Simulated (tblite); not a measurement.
Geometry relaxation, with input and output: C2H4F2O

The run: geometry relaxation of C2H4F2O, SMILES OCC(F)F. Method and program: GFN2-xTB geometry optimisation, gas phase (tblite 0.8.0).

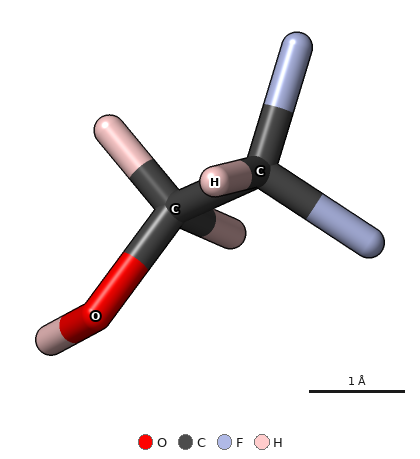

The structure as given in the input (stick view, seen at a tilt).

Input
```
{"job": {"xc": "GFN2-xTB", "basis": "xTB", "kind": "relax"}, "charge": 0, "multiplicity": 1}
O      1.293500     0.728300     0.558700
C      0.450800    -0.280900    -0.017900
C     -0.993900     0.145700    -0.068900
F     -1.220600     0.876000    -1.213200
F     -1.800400    -0.949800    -0.150900
H      2.200700     0.425700     0.473900
H      0.827000    -0.510200    -1.016100
H      0.559200    -1.175400     0.618800
H     -1.302800     0.746600     0.790300
```

The first line tells a small driver script what to run in tblite; the rest is the geometry in Å.

Run as:
```bash
OMP_NUM_THREADS=1 python <driver script> task.json out
```

The program's output
```
step      E/eV     max force
  0    -539.80730    1.586
  1    -539.84827    0.409
  2    -539.85782    0.355
  3    -539.86661    0.292
  4    -539.87133    0.233
  5    -539.87487    0.160
  6    -539.87848    0.200
  7    -539.88106    0.132
  8    -539.88225    0.108
  9    -539.88284    0.097
 10    -539.88352    0.097
 11    -539.88444    0.112
 12    -539.88533    0.106
 13    -539.88591    0.061
 14    -539.88626    0.052
 15    -539.88647    0.035
 16    -539.88647    0.035
 17    -539.88654    0.025
 18    -539.88659    0.019
 19    -539.88662    0.017
 20    -539.88665    0.014
 21    -539.88666    0.013
 22    -539.88668    0.015
 23    -539.88670    0.016
 24    -539.88673    0.017
 25    -539.88675    0.016
 26    -539.88678    0.018
 27    -539.88682    0.023
 28    -539.88685    0.016
 29    -539.88688    0.018
 30    -539.88691    0.020
 31    -539.88694    0.029
 32    -539.88699    0.031
 33    -539.88704    0.022
 34    -539.88707    0.019
 35    -539.88710    0.020
 36    -539.88713    0.027
 37    -539.88716    0.021
 38    -539.88718    0.011
 39    -539.88719    0.011
 40    -539.88720    0.013
 41    -539.88721    0.015
 42    -539.88722    0.012
 43    -539.88724    0.011
 44    -539.88725    0.013
 45    -539.88727    0.019
 46    -539.88730    0.019
 47    -539.88732    0.017
 48    -539.88734    0.015
 49    -539.88736    0.018
 50    -539.88739    0.024
 51    -539.88742    0.019
 52    -539.88744    0.009
 53    -539.88745    0.007
 54    -539.88745    0.007
 55    -539.88746    0.007
 56    -539.88746    0.007
 57    -539.88747    0.009
 58    -539.88748    0.007
 59    -539.88748    0.004
 60    -539.88749    0.001
```

Trajectory as extended XYZ (Å, eV, eV/Å), 12 frames, from step=0 to step=60
```
9
Properties=species:S:1:pos:R:3:forces:R:3 step=0 energy=-539.80730
O     1.2935    0.7283    0.5587   -0.8180  -0.1560  -0.2590
C     0.4508   -0.2809   -0.0179    1.4220  -0.0240   0.7010
C    -0.9939    0.1457   -0.0689   -0.2220   0.2150  -0.7260
F    -1.2206    0.8760   -1.2132   -0.0470  -0.3680   0.6200
F    -1.8004   -0.9498   -0.1509    0.2090   0.3280  -0.0010
H     2.2007    0.4257    0.4739    0.0940   0.0520   0.0220
H     0.8270   -0.5102   -1.0161   -0.2380  -0.0920  -0.2490
H     0.5592   -1.1754    0.6188   -0.3680  -0.0590  -0.1820
H    -1.3028    0.7466    0.7903   -0.0320   0.1040   0.0750
9
Properties=species:S:1:pos:R:3:forces:R:3 step=5 energy=-539.87487
O     1.2699    0.7323    0.5487   -0.0670  -0.0900  -0.0330
C     0.4888   -0.2924   -0.0089   -0.0890  -0.0200  -0.0280
C    -0.9699    0.1533   -0.0733   -0.1480   0.0120  -0.0570
F    -1.2252    0.8652   -1.1928    0.0920   0.0760  -0.0250
F    -1.7789   -0.9319   -0.1522    0.0170  -0.1000   0.0530
H     2.1900    0.4556    0.4875    0.0550   0.1340   0.0690
H     0.8079   -0.5264   -1.0333    0.0120  -0.0720   0.0200
H     0.5248   -1.2018    0.6110   -0.0040   0.0190  -0.0690
H    -1.2938    0.7521    0.7881    0.1330   0.0410   0.0690
9
Properties=species:S:1:pos:R:3:forces:R:3 step=10 energy=-539.88352
O     1.2542    0.7265    0.5450   -0.0290   0.0590   0.0290
C     0.4852   -0.3016   -0.0167   -0.0480  -0.0270  -0.0310
C    -0.9722    0.1536   -0.0771    0.0560  -0.0400   0.0400
F    -1.2157    0.8750   -1.1918   -0.0270  -0.0120  -0.0020
F    -1.7771   -0.9370   -0.1444   -0.0400   0.0880  -0.0040
H     2.1870    0.4900    0.5038   -0.0200  -0.0030  -0.0050
H     0.8044   -0.5467   -1.0374    0.0420  -0.0060  -0.0210
H     0.5131   -1.2114    0.5985    0.0300  -0.0250   0.0210
H    -1.2653    0.7576    0.7948    0.0350  -0.0330  -0.0280
9
Properties=species:S:1:pos:R:3:forces:R:3 step=16 energy=-539.88647
O     1.2365    0.7291    0.5467   -0.0070  -0.0230  -0.0250
C     0.4851   -0.3116   -0.0237    0.0310  -0.0060   0.0160
C    -0.9681    0.1479   -0.0795   -0.0210   0.0170  -0.0150
F    -1.2160    0.8760   -1.1901    0.0140  -0.0050  -0.0050
F    -1.7979   -0.9208   -0.1400   -0.0130  -0.0240   0.0030
H     2.1730    0.5065    0.5099   -0.0170   0.0010  -0.0020
H     0.8177   -0.5560   -1.0410    0.0100   0.0250   0.0120
H     0.5213   -1.2187    0.5964    0.0040  -0.0120  -0.0060
H    -1.2381    0.7536    0.7961   -0.0020   0.0260   0.0230
9
Properties=species:S:1:pos:R:3:forces:R:3 step=21 energy=-539.88666
O     1.2356    0.7286    0.5452   -0.0020   0.0000   0.0120
C     0.4849   -0.3126   -0.0228    0.0060   0.0030   0.0010
C    -0.9693    0.1482   -0.0790    0.0060  -0.0030  -0.0010
F    -1.2141    0.8749   -1.1909    0.0020  -0.0080   0.0030
F    -1.7988   -0.9216   -0.1392   -0.0060   0.0080   0.0080
H     2.1719    0.5063    0.5094   -0.0040   0.0000  -0.0020
H     0.8193   -0.5528   -1.0402   -0.0050   0.0010  -0.0030
H     0.5222   -1.2211    0.5955    0.0030   0.0000  -0.0070
H    -1.2382    0.7561    0.7969    0.0000  -0.0020  -0.0110
9
Properties=species:S:1:pos:R:3:forces:R:3 step=27 energy=-539.88682
O     1.2332    0.7264    0.5519    0.0030  -0.0040   0.0030
C     0.4856   -0.3132   -0.0225   -0.0220  -0.0040  -0.0050
C    -0.9688    0.1472   -0.0785   -0.0050   0.0020   0.0050
F    -1.2107    0.8695   -1.1939   -0.0110  -0.0040  -0.0070
F    -1.8029   -0.9193   -0.1324    0.0130   0.0020  -0.0010
H     2.1696    0.5072    0.5083    0.0120   0.0080   0.0050
H     0.8190   -0.5470   -1.0416    0.0060   0.0030  -0.0020
H     0.5258   -1.2250    0.5900   -0.0050  -0.0080   0.0010
H    -1.2373    0.7601    0.7937    0.0090   0.0050   0.0000
9
Properties=species:S:1:pos:R:3:forces:R:3 step=32 energy=-539.88699
O     1.2315    0.7206    0.5617    0.0000   0.0030   0.0010
C     0.4845   -0.3148   -0.0230    0.0300   0.0080   0.0040
C    -0.9690    0.1477   -0.0785    0.0050   0.0000  -0.0100
F    -1.2130    0.8614   -1.1996   -0.0050   0.0040   0.0050
F    -1.8043   -0.9173   -0.1241   -0.0070  -0.0130   0.0100
H     2.1702    0.5116    0.5093   -0.0130  -0.0090  -0.0020
H     0.8203   -0.5392   -1.0436    0.0050  -0.0010   0.0030
H     0.5260   -1.2316    0.5826   -0.0160   0.0050  -0.0100
H    -1.2327    0.7677    0.7900    0.0000   0.0040  -0.0020
9
Properties=species:S:1:pos:R:3:forces:R:3 step=38 energy=-539.88718
O     1.2295    0.7156    0.5733    0.0000  -0.0020  -0.0040
C     0.4857   -0.3140   -0.0246   -0.0060  -0.0020  -0.0030
C    -0.9684    0.1479   -0.0798    0.0020   0.0030   0.0030
F    -1.2177    0.8527   -1.2052   -0.0070  -0.0080  -0.0020
F    -1.8047   -0.9176   -0.1103    0.0050   0.0090  -0.0020
H     2.1687    0.5125    0.5106    0.0010  -0.0070   0.0050
H     0.8262   -0.5302   -1.0451    0.0020   0.0060  -0.0020
H     0.5213   -1.2372    0.5715    0.0070   0.0030   0.0050
H    -1.2270    0.7763    0.7844   -0.0030  -0.0030   0.0000
9
Properties=species:S:1:pos:R:3:forces:R:3 step=43 energy=-539.88724
O     1.2293    0.7137    0.5766    0.0050   0.0070  -0.0020
C     0.4858   -0.3134   -0.0259   -0.0020   0.0040   0.0010
C    -0.9682    0.1486   -0.0802   -0.0060  -0.0050   0.0000
F    -1.2215    0.8476   -1.2084    0.0030   0.0030   0.0010
F    -1.8047   -0.9165   -0.1047   -0.0040  -0.0100   0.0020
H     2.1682    0.5096    0.5133    0.0060  -0.0020   0.0090
H     0.8287   -0.5249   -1.0466   -0.0070  -0.0020  -0.0010
H     0.5217   -1.2379    0.5682    0.0010  -0.0010  -0.0060
H    -1.2257    0.7793    0.7826    0.0030   0.0050  -0.0040
9
Properties=species:S:1:pos:R:3:forces:R:3 step=49 energy=-539.88736
O     1.2315    0.7132    0.5789   -0.0070  -0.0010  -0.0040
C     0.4858   -0.3101   -0.0286    0.0180  -0.0030  -0.0010
C    -0.9695    0.1485   -0.0807    0.0090   0.0080  -0.0030
F    -1.2289    0.8379   -1.2136    0.0030  -0.0010  -0.0020
F    -1.8044   -0.9183   -0.0930    0.0060   0.0030   0.0060
H     2.1695    0.5006    0.5263   -0.0120   0.0020   0.0060
H     0.8286   -0.5149   -1.0506   -0.0050  -0.0050  -0.0090
H     0.5242   -1.2383    0.5592   -0.0040  -0.0030   0.0000
H    -1.2232    0.7874    0.7768   -0.0070   0.0010   0.0080
9
Properties=species:S:1:pos:R:3:forces:R:3 step=54 energy=-539.88745
O     1.2312    0.7125    0.5803   -0.0020   0.0010  -0.0020
C     0.4870   -0.3085   -0.0318   -0.0050  -0.0010  -0.0020
C    -0.9688    0.1497   -0.0809   -0.0010  -0.0020   0.0010
F    -1.2334    0.8299   -1.2180   -0.0010   0.0000   0.0010
F    -1.8021   -0.9185   -0.0814   -0.0030   0.0020  -0.0010
H     2.1683    0.4948    0.5384    0.0000   0.0020   0.0030
H     0.8278   -0.5082   -1.0558    0.0030  -0.0010   0.0000
H     0.5253   -1.2398    0.5510    0.0020   0.0000   0.0000
H    -1.2218    0.7941    0.7731    0.0070  -0.0010   0.0000
9
Properties=species:S:1:pos:R:3:forces:R:3 step=60 energy=-539.88749
O     1.2296    0.7133    0.5789    0.0000   0.0000   0.0000
C     0.4871   -0.3087   -0.0339    0.0010   0.0000   0.0010
C    -0.9687    0.1493   -0.0813    0.0000   0.0000  -0.0010
F    -1.2352    0.8279   -1.2189   -0.0010   0.0010   0.0000
F    -1.8036   -0.9176   -0.0779    0.0000   0.0000   0.0010
H     2.1667    0.4940    0.5445   -0.0010   0.0000   0.0000
H     0.8288   -0.5074   -1.0578    0.0000   0.0000   0.0010
H     0.5265   -1.2402    0.5485    0.0010  -0.0010   0.0000
H    -1.2176    0.7954    0.7726   -0.0010   0.0000  -0.0010
```

Summary

```json
{"quantity": "outcome", "value": "converged"}
{"quantity": "total energy", "value": "−539.8875 eV"}
{"quantity": "hardware", "value": "1 CPU thread, shared host"}
{"quantity": "peak memory", "value": "0.18 GiB"}
```

Cost: the GFN2-xTB geometry optimisation behind this (9 atoms in its input) needed 0.17 s of wall time on one thread of Arm Neoverse V1. The machine was shared, so the time is rough.
